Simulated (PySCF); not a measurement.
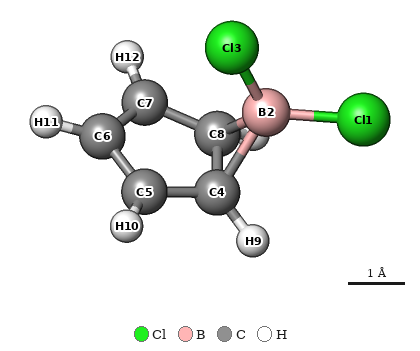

Figure 1. The starting structure (ball-and-stick view, seen at a tilt; atoms are numbered from 1 in the order of the input).

## Run report: C$_{5}$H$_{5}$BCl$_{2}$, saddle-point search

System: C$_{5}$H$_{5}$BCl$_{2}$.
Method: PBE0-D3(BJ)/def2-SVP saddle search from the GFN2-xTB point and Hessian, gas phase (PySCF 2.14.0).

### The input
```
{"job": {"xc": "PBE0", "basis": "def2-SVP", "kind": "refine"}, "charge": 0, "multiplicity": 1}
Cl     2.971590    -0.592909     0.751731
B      1.348914    -0.659365     0.089029
Cl     0.983568    -2.029391    -0.937035
C      0.578094     0.868935    -0.143708
C     -0.477890     0.787336    -1.087064
C     -1.501213     0.010444    -0.566943
C     -1.168528    -0.382133     0.720031
C      0.125451     0.102214     1.040942
H      1.288492     1.677102    -0.111980
H     -0.447676     1.207840    -2.075784
H     -2.404117    -0.255830    -1.084335
H     -1.759771    -1.014006     1.357565
H      0.463085     0.279765     2.047553
```

The first line tells a small driver script what to run in PySCF; the rest is the geometry in Å.

Command:
```bash
OMP_NUM_THREADS=1 python <driver script> task.json out
```

### Output
```
step      E/eV     max force
  0    -30962.33710   0.7483
  1    -30962.41736   0.3050
  2    -30962.42477   0.0730
  3    -30962.41911   0.2256
  4    -30962.42502   0.0099
```

### Trajectory as extended XYZ (Å, eV, eV/Å), 5 frames, from step=0 to step=4
```
13
Properties=species:S:1:pos:R:3:forces:R:3 step=0 energy=-30962.33710
Cl    2.9716   -0.5929    0.7517    0.5080   0.1120   0.2650
B     1.3489   -0.6594    0.0890   -0.4090   0.2480   0.0050
Cl    0.9836   -2.0294   -0.9370   -0.0110  -0.6230  -0.4060
C     0.5781    0.8689   -0.1437   -0.6040  -0.1900   0.3980
C    -0.4779    0.7873   -1.0871    0.3700  -0.0870   0.3860
C    -1.5012    0.0104   -0.5669   -0.3060   0.2020   0.0150
C    -1.1685   -0.3821    0.7200    0.5180   0.1630   0.0010
C     0.1255    0.1022    1.0409   -0.2370   0.4310  -0.5640
H     1.2885    1.6771   -0.1120    0.5330   0.2360   0.0250
H    -0.4477    1.2078   -2.0758    0.0460   0.1840  -0.5830
H    -2.4041   -0.2558   -1.0843   -0.4750  -0.2260  -0.3270
H    -1.7598   -1.0140    1.3576   -0.3060  -0.4120   0.3370
H     0.4631    0.2798    2.0476    0.3710  -0.0380   0.4500
13
Properties=species:S:1:pos:R:3:forces:R:3 step=1 energy=-30962.41736
Cl    2.9645   -0.5389    0.7816   -0.2260  -0.0380  -0.1110
B     1.3164   -0.6568    0.0776    0.2000  -0.0800   0.0250
Cl    1.0220   -2.0813   -0.9540   -0.0250   0.2530   0.1530
C     0.5570    0.8888   -0.1292    0.2390   0.1760  -0.0480
C    -0.4872    0.8009   -1.0840   -0.0440   0.0750  -0.1620
C    -1.5368    0.0434   -0.5594   -0.0120  -0.0760  -0.0530
C    -1.1792   -0.3702    0.7258   -0.1410  -0.0860   0.0850
C     0.1086    0.1299    1.0434    0.1190  -0.0320   0.2790
H     1.3486    1.6473   -0.1200   -0.1520  -0.1730  -0.0080
H    -0.4356    1.1995   -2.1006    0.0130  -0.0390   0.0770
H    -2.4354   -0.2597   -1.0992    0.0410   0.0170   0.0270
H    -1.7603   -1.0420    1.3630    0.0610   0.0410  -0.0460
H     0.5172    0.2392    2.0550   -0.0730  -0.0390  -0.2170
13
Properties=species:S:1:pos:R:3:forces:R:3 step=2 energy=-30962.42477
Cl    2.9551   -0.5478    0.7722    0.0420  -0.0110   0.0090
B     1.3174   -0.6515    0.0815   -0.0570   0.0450   0.0070
Cl    0.9952   -2.0566   -0.9486    0.0020  -0.0190  -0.0120
C     0.5578    0.8946   -0.1268    0.0160   0.0140   0.0100
C    -0.4852    0.8020   -1.0846    0.0120   0.0080  -0.0230
C    -1.5305    0.0364   -0.5615   -0.0130  -0.0060  -0.0090
C    -1.1783   -0.3708    0.7279   -0.0040  -0.0190   0.0190
C     0.1086    0.1343    1.0480    0.0130   0.0100   0.0160
H     1.3485    1.6463   -0.1184   -0.0260  -0.0280  -0.0050
H    -0.4279    1.1923   -2.1023   -0.0040  -0.0050   0.0240
H    -2.4262   -0.2704   -1.1027    0.0230   0.0000   0.0100
H    -1.7526   -1.0491    1.3615    0.0110   0.0190  -0.0120
H     0.5181    0.2402    2.0537   -0.0140  -0.0080  -0.0340
13
Properties=species:S:1:pos:R:3:forces:R:3 step=3 energy=-30962.41911
Cl    2.9578   -0.5894    0.7493   -0.1700   0.0580  -0.0300
B     1.2986   -0.6409    0.0816    0.1630  -0.1520  -0.0350
Cl    0.9473   -2.0421   -0.9596    0.0610   0.0520   0.0590
C     0.5562    0.9106   -0.1161   -0.0090   0.0130  -0.0490
C    -0.4774    0.8017   -1.0819   -0.0310   0.0200   0.0260
C    -1.5142    0.0211   -0.5650   -0.0670   0.0090  -0.0190
C    -1.1702   -0.3712    0.7309   -0.0190   0.0400  -0.0060
C     0.1079    0.1515    1.0570   -0.0350  -0.0310   0.0210
H     1.3395    1.6669   -0.1070    0.0460   0.0070   0.0010
H    -0.4199    1.1914   -2.0982    0.0150  -0.0050  -0.0280
H    -2.3929   -0.3137   -1.1175    0.0100   0.0300   0.0230
H    -1.7429   -1.0490    1.3639    0.0010  -0.0290   0.0110
H     0.5104    0.2632    2.0626    0.0360  -0.0120   0.0270
13
Properties=species:S:1:pos:R:3:forces:R:3 step=4 energy=-30962.42502
Cl    2.9558   -0.5517    0.7704   -0.0060   0.0010  -0.0020
B     1.3140   -0.6495    0.0818    0.0090  -0.0040   0.0010
Cl    0.9924   -2.0558   -0.9493   -0.0010   0.0000   0.0000
C     0.5574    0.8963   -0.1258   -0.0030   0.0050   0.0010
C    -0.4846    0.8022   -1.0844    0.0000  -0.0020   0.0060
C    -1.5291    0.0351   -0.5618    0.0020   0.0000   0.0010
C    -1.1777   -0.3708    0.7282    0.0040   0.0040  -0.0020
C     0.1084    0.1361    1.0488   -0.0050   0.0040   0.0010
H     1.3478    1.6468   -0.1184    0.0000  -0.0030   0.0000
H    -0.4276    1.1931   -2.1011    0.0000   0.0000  -0.0020
H    -2.4224   -0.2747   -1.1039    0.0000  -0.0020  -0.0010
H    -1.7518   -1.0481    1.3618   -0.0010  -0.0010   0.0010
H     0.5174    0.2410    2.0536    0.0020  -0.0010  -0.0020
```

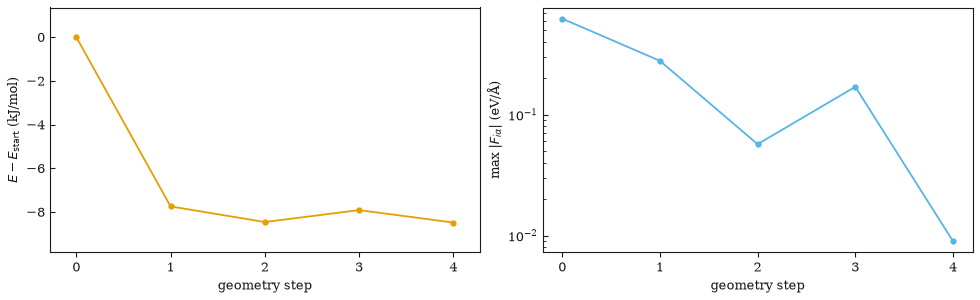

Figure 2. Progress of the saddle-point search, step by step (steps are counted from 0).

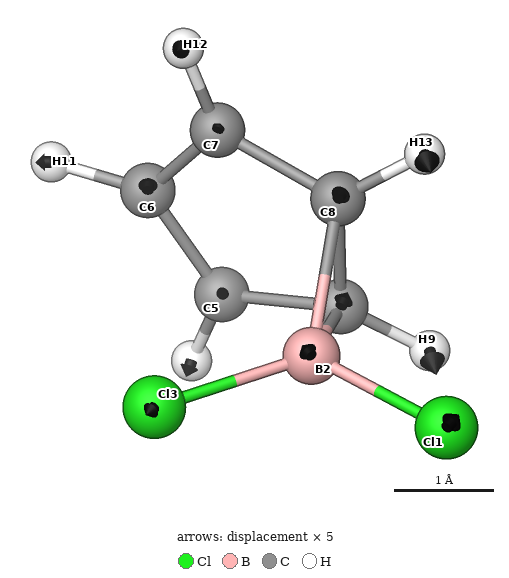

Figure 3. The starting structure with the displacements as black arrows, magnified 5 times (ball-and-stick view, seen at a tilt). The two geometries are laid on each other by the best rigid fit. The largest moves after the best rigid fit, 0.067 Å, are those of H9 and H13. Largest moves by element: H 0.067 Å, Cl 0.048 Å, C 0.039 Å, B 0.037 Å. Among the contacts that change: Cl1–B2 1.754 → 1.783 Å, B2–Cl3 1.750 → 1.773 Å, C5–H10 1.075 → 1.091 Å, C4–H9 1.077 → 1.090 Å. Among the angles that change: B2–C4–H9 111.5° → 107.3°, Cl3–B2–C4 121.4° → 123.9°. After 4 geometry steps the energy has fallen by 8.48 kJ/mol. Largest force component: 0.62 eV/Å at the start, 0.009 eV/Å at the end. (Atoms are counted from 1 in the order of the input.)

### Summary

| quantity | value |
| --- | --- |
| outcome | converged |
| total energy | −1137.848142 hartree |
| hardware | 1 CPU thread, shared host |
| wall time | 70 s |
| peak memory | 0.61 GiB |

Hardware used: one thread of Arm Neoverse V1. The machine was shared with other jobs.
